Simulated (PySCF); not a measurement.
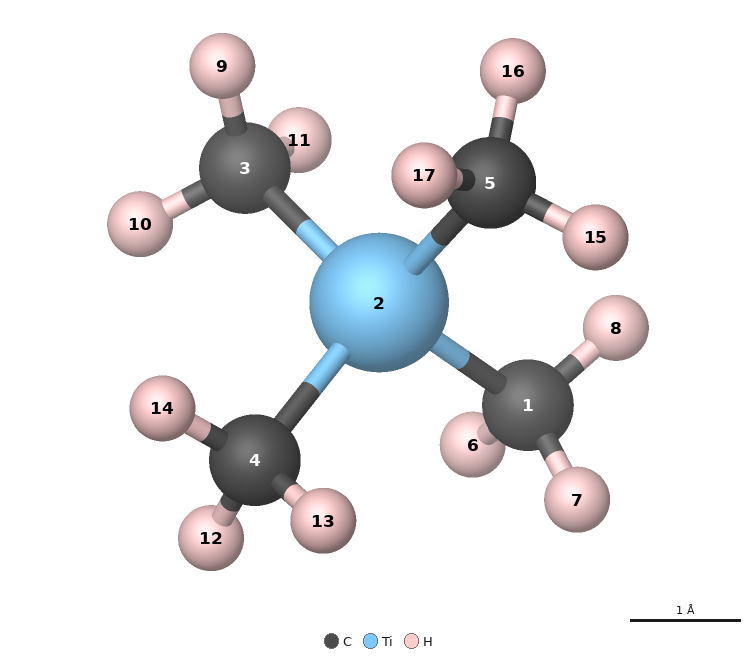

Charge 0, singlet. The computed structure is the end point of a PBE0-D3(BJ)/def2-SVP optimisation. No frequency run is at hand to confirm it as a minimum.

Which atoms are bonded, and how long are the bonds?

```csv
bond,length (Å)
C1–Ti2,2.058
C1–H6,1.104
C1–H7,1.104
C1–H8,1.104
Ti2–C3,2.055
Ti2–C4,2.057
Ti2–C5,2.056
C3–H9,1.104
C3–H10,1.104
C3–H11,1.104
C4–H12,1.104
C4–H13,1.104
C4–H14,1.104
C5–H15,1.104
C5–H16,1.104
C5–H17,1.104
```

Timing: the PBE0-D3(BJ)/def2-SVP geometry optimisation behind this (17 atoms in its input) took 75 s of wall time on one thread (processor not recorded).
